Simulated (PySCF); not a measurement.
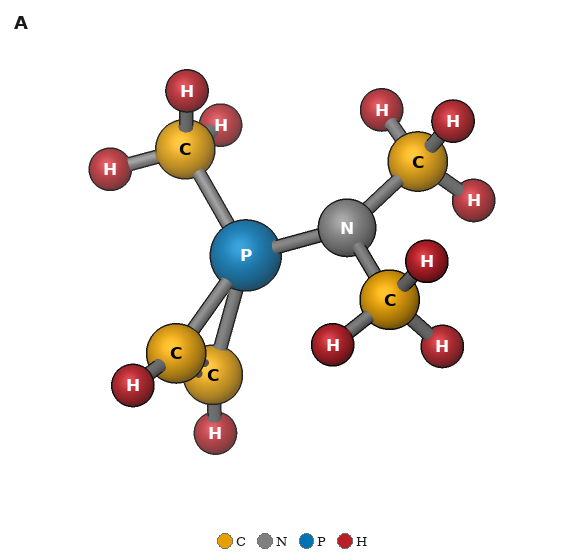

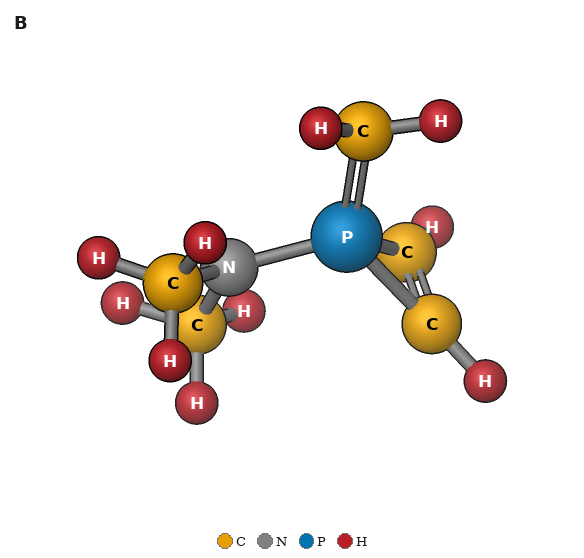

Two related species, optimised with GFN2-xTB; properties computed with PySCF 2.14.0. A: charge +1, singlet. B: charge 0, singlet.

Identify both.

A is C5H11NP(+) (CN(C)[P+]1(C)C=C1), B is C5H10NP (C=P1(N(C)C)C=C1).

Compare them. With B3LYP/def2-SVPD: HOMO–LUMO gap (eV), HOMO energy (Kohn–Sham orbital) (eV), lowest vertical singlet excitation (eV), mean static polarisability (bohr³). With GFN2-xTB: mean P–C length (Å), mean P–N length (Å).

```tsv
quantity	A	B
HOMO–LUMO gap (eV)	5.60	4.15
HOMO energy (Kohn–Sham orbital) (eV)	−11.43	−5.04
lowest vertical singlet excitation (eV)	4.57	3.25
mean static polarisability (bohr³)	82.3	96.2
mean P–C length (Å)	1.792	1.772
mean P–N length (Å)	1.654	1.676
```

Each is one conformer, and no frequency run is at hand to confirm it as a minimum.

The geometry is semi-empirical. Around P such bond lengths and angles can be off by a tenth of an ångström or more and by several degrees, and values that hang on the shape move with them.

Run times: of two timed runs behind this (TDDFT B3LYP/def2-SVPD; inputs of 17 to 18 atoms), the shorter took 53 s of wall time and the longer 99 s, on one thread (processor not recorded).
